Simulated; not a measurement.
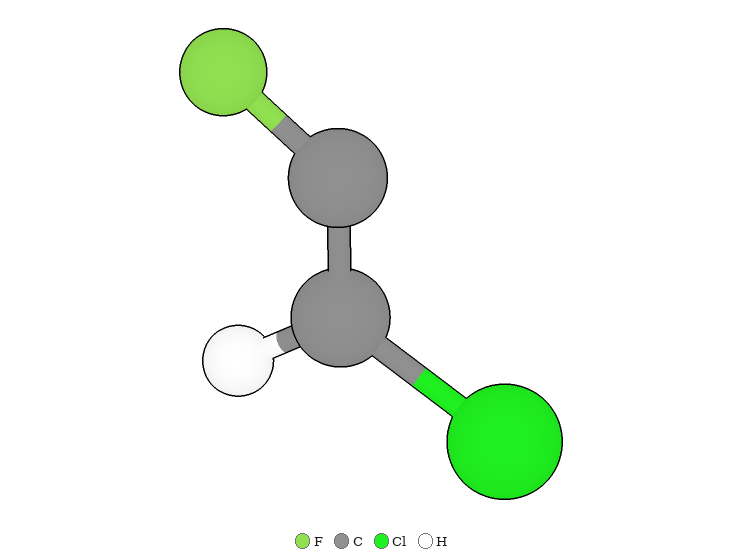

A ball-and-stick model of a molecule. Every bond is drawn as one stick, whatever its order.

State: neutral, doublet. The computed structure is the end point of a PBE0-D4/def2-TZVP optimisation. No frequency run is at hand to confirm it as a minimum.

What does the picture show?

It has 5 atoms: 2 carbon, 1 hydrogen, 1 chlorine and 1 fluorine (C₂HClF). This geometry has Cs symmetry. It is an open-shell species. All atoms lie on one plane. Coordination: 1 C bent; 1 C trigonal planar.

The parts below concern this one geometry. Atoms keep their numbers from picture to picture.

**Geometry**

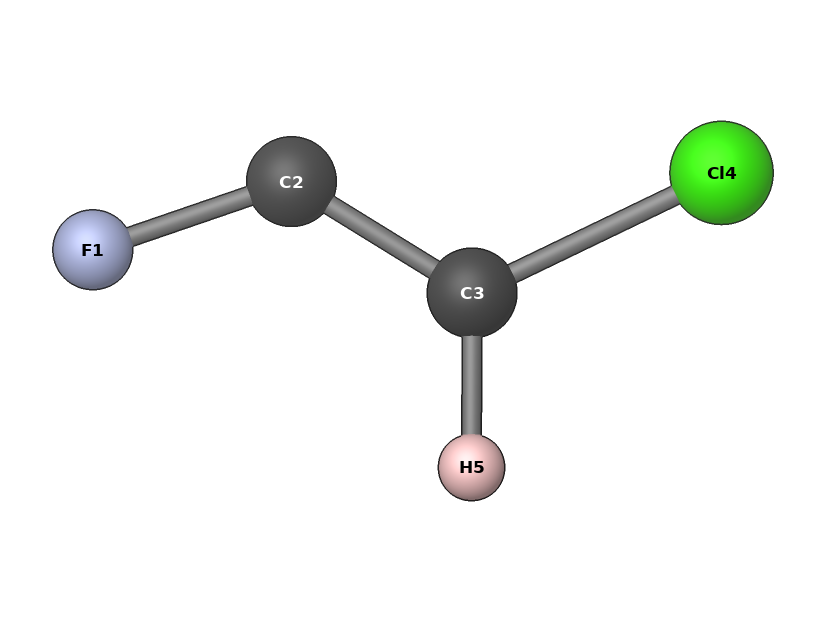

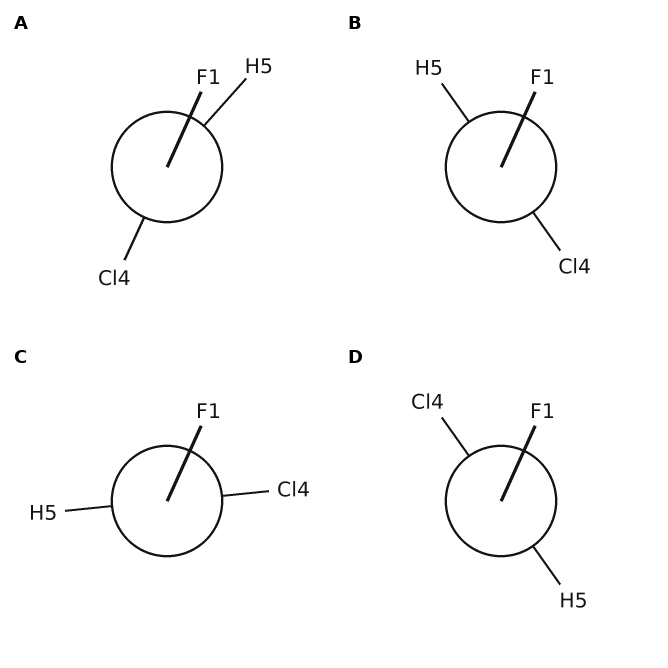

Distant atoms are faded towards the background colour. Bonds that would overlap in a projection are set slightly apart. No frequency run is at hand to confirm it as a minimum.

> Which Newman projection shows the view along C2–C3, with C2 in front?

A. The torsion angle F1–C2–C3–Cl4 is 180°, antiperiplanar (anti).

**Electronic properties**

No frequency run is at hand to confirm it as a minimum. Properties computed with UKS ωB97M-V/def2-TZVPP.

> Estimate the ⟨S²⟩ of the determinant.

0.762.

**Charges**

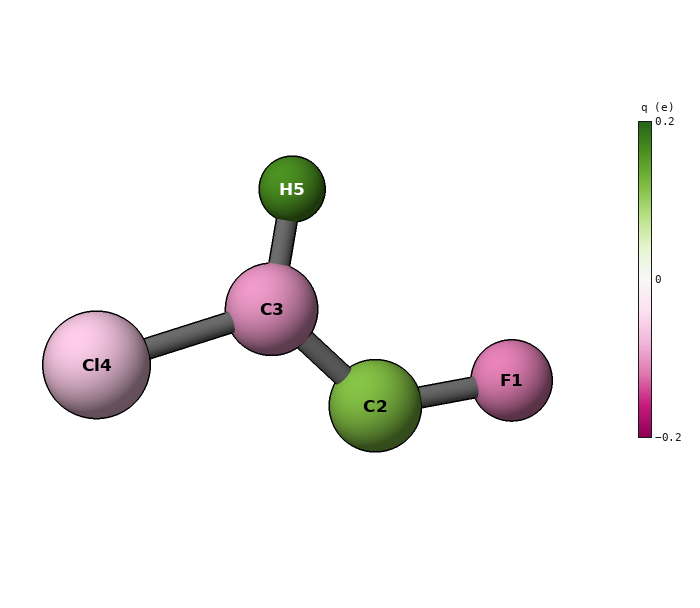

Atoms are coloured by their Mulliken charges. No frequency run is at hand to confirm it as a minimum. Method: UKS PBE0-D4/def2-TZVP.

> Which atom carries the highest charge (most positive or least negative)?

H5 (0.16 e).

> And the lowest?

F1 (−0.11 e).

List the Mulliken charges.

```
atom  value (e)
  F1      −0.11
  C2       0.12
  C3      −0.10
 Cl4      −0.07
  H5       0.16
```

**Dipole moment**

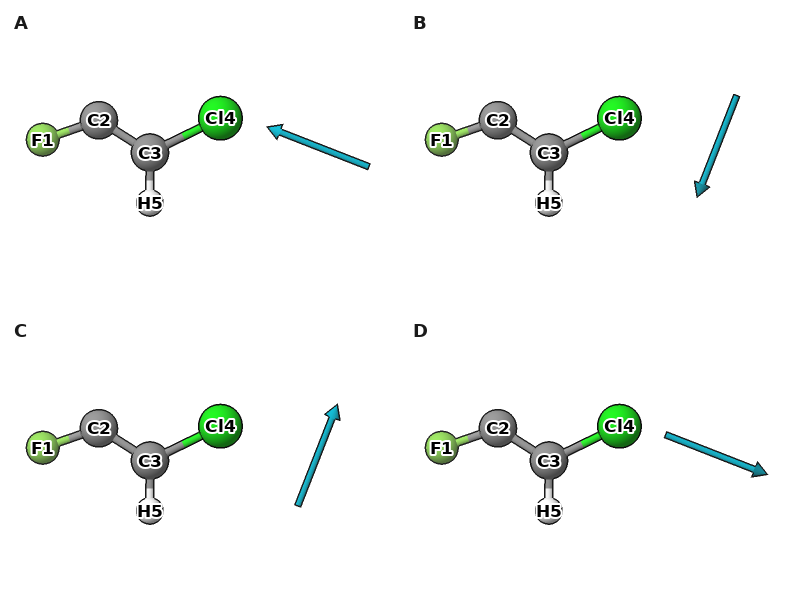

The same molecule four times, each with an arrow. No frequency run is at hand to confirm it as a minimum. Properties computed with UKS PBE0-D4/def2-TZVP.

> Which arrow points along the dipole moment, from the negative to the positive end?

B. The dipole moment is 0.94 D; it points from the side of Cl4 to the side of H5 (the outermost atoms at the two ends).

Mulliken values depend strongly on the basis set and can even reverse the polarity of a bond.

Wall-clock times with 5 atoms in the input: wB97M-V/def2-TZVPP, 9.5 s; PBE0-D4/def2-TZVP, 21 s. They ran on 2 threads of Arm Neoverse V2. Launch command: `dft run in.yaml --threads 2 --pin off --events-out ev --progress --plain --max-ram 4352MiB`. The times give a sense of scale, and aren't a controlled comparison. The hosts were shared, so the times are rough. The program was a development build.
